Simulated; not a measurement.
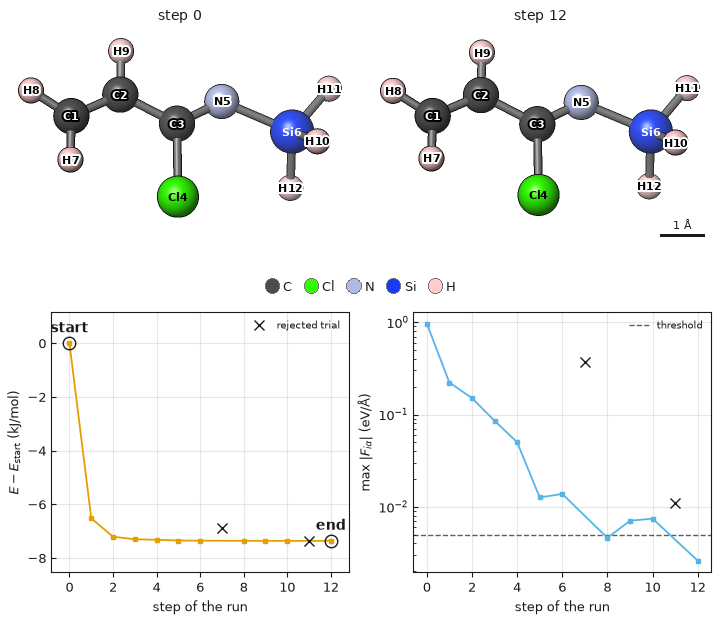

First and last geometry of a relaxation of C₃H₆ClNSi, with the history of the run. The picture is a ball-and-stick view, seen at a tilt.

The start comes from PBE-D4/def2-SVP.

Method: RKS PBE0-D4/def2-TZVP.

The input:
```yaml
crystal:
  periodic: [false, false, false]
  atoms:
    - {symbol: C, position_ang: [-1.479817, 2.253031, -0.089541]}
    - {symbol: C, position_ang: [-0.449661, 1.485604, -0.496071]}
    - {symbol: C, position_ang: [-0.108700, 0.144516, -0.000086]}
    - {symbol: Cl, position_ang: [-1.249921, -0.489507, 1.293149]}
    - {symbol: N, position_ang: [0.875081, -0.530347, -0.407991]}
    - {symbol: Si, position_ang: [1.394396, -2.140117, 0.111188]}
    - {symbol: H, position_ang: [-2.179357, 1.907386, 0.686638]}
    - {symbol: H, position_ang: [-1.643504, 3.248890, -0.528153]}
    - {symbol: H, position_ang: [0.249354, 1.835759, -1.273019]}
    - {symbol: H, position_ang: [1.790993, -2.108715, 1.561905]}
    - {symbol: H, position_ang: [2.582553, -2.516614, -0.721399]}
    - {symbol: H, position_ang: [0.295583, -3.144986, -0.102520]}
basis:
  gaussian: {orbitals: def2-TZVP}
hamiltonian: {xc: pbe0, dispersion: d4}
relax: {f_tol: 0.005, max_steps: 150}
```

Launched with:
```bash
dft run in.yaml --threads 4 --pin off --events-out ev --progress --plain --max-ram 10444MiB
```

What do the curves and the structures tell?

It converged. H11 moves most after the best rigid fit: 0.061 Å. Largest moves by element: H 0.061 Å, Cl 0.051 Å, C 0.032 Å, Si 0.031 Å, N 0.026 Å. Near-neighbour distances that change, for instance: Cl4–Si6 3.334 → 3.290 Å, C3–Cl4 1.838 → 1.796 Å, N5–Si6 1.769 → 1.742 Å, C1–C2 1.347 → 1.327 Å. The energy falls by 7.36 kJ/mol in 10 accepted moves (12 points after the start). The largest force component goes from 0.97 to 0.0026 eV/Å. The line search rejected the trial steps at points 7, 11 of the run, counted from 0. The forces were under the threshold at step 8 (counted from 0), but the run went on from there. The run took 69 s on 4 threads of Arm Neoverse V1, on a shared host.

| step | E − E(0), kJ/mol | largest force component, eV/Å | note |
| --- | --- | --- | --- |
| 0 | 0.00 | 0.9664 |  |
| 1 | -6.52 | 0.2220 |  |
| 2 | -7.20 | 0.1507 |  |
| 3 | -7.30 | 0.0856 |  |
| 4 | -7.32 | 0.0501 |  |
| 5 | -7.34 | 0.0126 |  |
| 6 | -7.35 | 0.0138 |  |
| 7 | -6.87 | 0.3741 | rejected |
| 8 | -7.35 | 0.0046 |  |
| 9 | -7.35 | 0.0071 |  |
| 10 | -7.36 | 0.0074 |  |
| 11 | -7.36 | 0.0111 | rejected |
| 12 | -7.36 | 0.0026 |  |
